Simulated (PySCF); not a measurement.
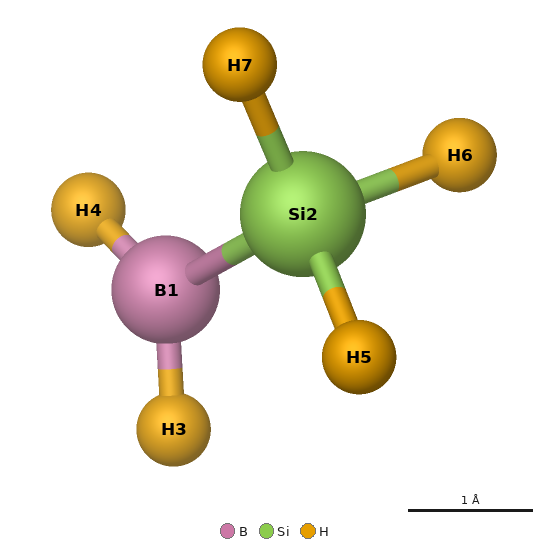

The view is orthographic, and the bar gives the scale. Geometry: a frame of a GFN2-xTB molecular-dynamics simulation, not a minimum.

Give an XYZ file in the frame of the picture: x to the right, y up, z towards the viewer, origin at the mean of the atomic positions.

```xyz
7
BH5Si
B   -0.73  -0.36  -0.87
Si   0.38   0.26   0.66
H   -0.66  -1.48  -0.98
H   -1.35   0.29  -1.65
H    0.84  -0.90   1.61
H    1.65   0.73  -0.17
H   -0.13   1.46   1.40
```

Cost: the PBE0/pcSseg-1 NMR shielding run behind this (7 atoms in its input) took 4.9 s of wall time on one thread (processor not recorded).
